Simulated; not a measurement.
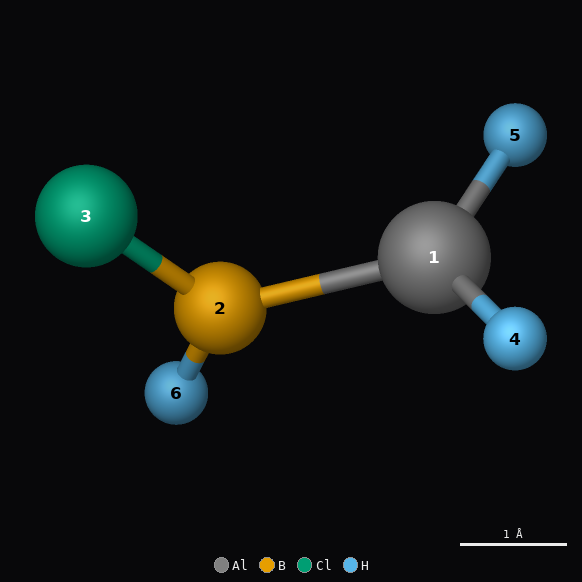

The view is orthographic, and the bar gives the scale. The computed structure is the end point of a PBE0-D4/def2-TZVP optimisation. No frequency run is at hand to confirm it as a minimum.

Give an XYZ file in the frame of the picture: x to the right, y up, z towards the viewer, origin at the mean of the atomic positions.

```xyz
6
AlBClH3
Al   1.04   0.16   0.16
B   -0.98  -0.32  -0.31
Cl  -2.25   0.55   0.54
H    1.80  -0.60   1.33
H    1.80   1.32  -0.62
H   -1.40  -1.12  -1.10
```

Cost: the PBE0-D4/def2-TZVP relaxation behind this (6 atoms in its input) needed 42 s (wall time) on 2 threads of Arm Neoverse V1. The host was shared, and the program was a development build.
